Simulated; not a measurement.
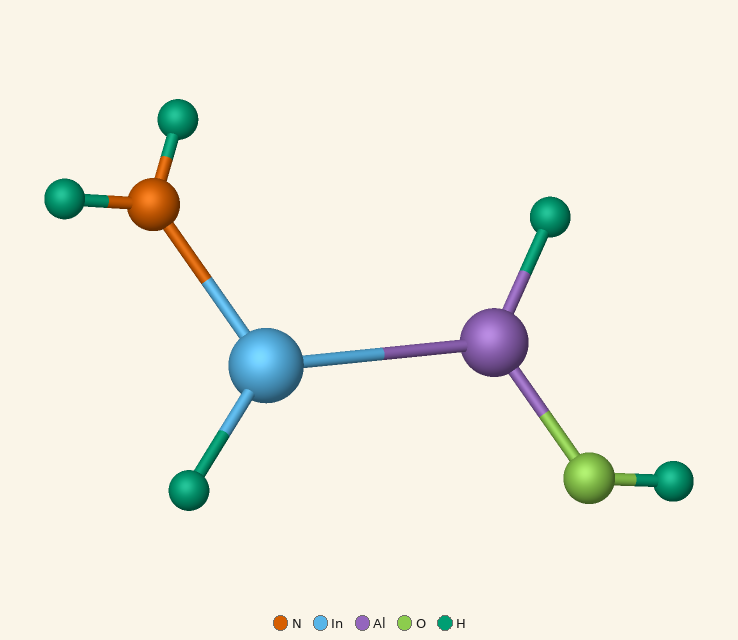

Starting geometry of the run.

The calculation was set up as follows.

```yaml
crystal:
  periodic: [false, false, false]
  atoms:
    - {symbol: N, position_ang: [-0.419750, 0.549350, -2.326792]}
    - {symbol: In, position_ang: [-0.157776, 1.058318, -0.390011]}
    - {symbol: Al, position_ang: [0.287424, -0.966103, 1.269835]}
    - {symbol: O, position_ang: [0.513862, -0.533370, 2.900354]}
    - {symbol: H, position_ang: [-0.392020, -0.391679, -2.683192]}
    - {symbol: H, position_ang: [-0.596012, 1.209605, -3.066671]}
    - {symbol: H, position_ang: [-0.280019, 2.768667, -0.192339]}
    - {symbol: H, position_ang: [0.363031, -2.516357, 0.902028]}
    - {symbol: H, position_ang: [0.681270, -1.178432, 3.586787]}
basis:
  gaussian: {orbitals: def2-SVP}
hamiltonian: {xc: {name: revPBE}, dispersion: d3bj}
md: {timestep: 1 fs, n_steps: 30, ensemble: nvt_langevin, temperature: 300, initial_velocities: maxwell_boltzmann, friction: 0.01, seed: 174}
```

It was started with:

```sh
dft run in.yaml --threads 4 --pin off --events-out ev --progress --plain --max-ram 10444MiB
```

Result (its end):

```
mean field -15383.98186217 eV, -565.3509057974 hartree, gradient 2.1e-5 eV, S^2 0.000000; 1 other end points of the search recorded, 0 dependent functions left out
the calculation of the forces begins
reference -15383.98192656 eV, -565.3509081637 hartree; 27, 27 occupied and 70, 70 virtual orbitals, 1114 factors
md step    30: t =    30.00 fs  T =   232.3 K  F+E_penalty+E_count = -15384.29878479 eV  E_kin = 0.270209 eV  (29 SCF iters, 3 dispersion substeps)
Total energy: -15384.29884918 eV, -565.3625548552 hartree
Atom 0 at    -0.396615     0.559275    -2.449794 Å, force     0.836985    -1.018527     1.884101 eV/Å
Atom 1 at    -0.140479     1.073559    -0.389036 Å, force    -0.222863    -0.366871    -0.527823 eV/Å
Atom 2 at     0.306239    -1.072766     1.370543 Å, force    -0.300146     1.313081    -0.341352 eV/Å
Atom 3 at     0.564462    -0.538582     3.004485 Å, force     0.337242    -0.982700     0.906539 eV/Å
Atom 4 at     0.038696    -0.280791    -2.854856 Å, force    -0.127972     0.119680     0.141459 eV/Å
Atom 5 at    -0.766230     1.120454    -3.178984 Å, force    -0.516105     1.067010    -1.033202 eV/Å
Atom 6 at    -0.737155     2.742629    -0.123617 Å, force     0.147930    -0.287493    -0.054116 eV/Å
Atom 7 at    -0.140266    -2.527924     1.016371 Å, force     0.038896    -0.680672    -0.036351 eV/Å
Atom 8 at     0.679803    -1.194916     3.751825 Å, force    -0.193967     0.836492    -0.939255 eV/Å
Dipole moment:     0.249332    -0.431612     0.105054 e Å
```

The calculation finished and met its thresholds.

Cost: the run behind this (9 atoms in its input) needed 30 s of wall time on 4 threads of Arm Neoverse V1. The host was shared, so the time is rough. The program was a development build.
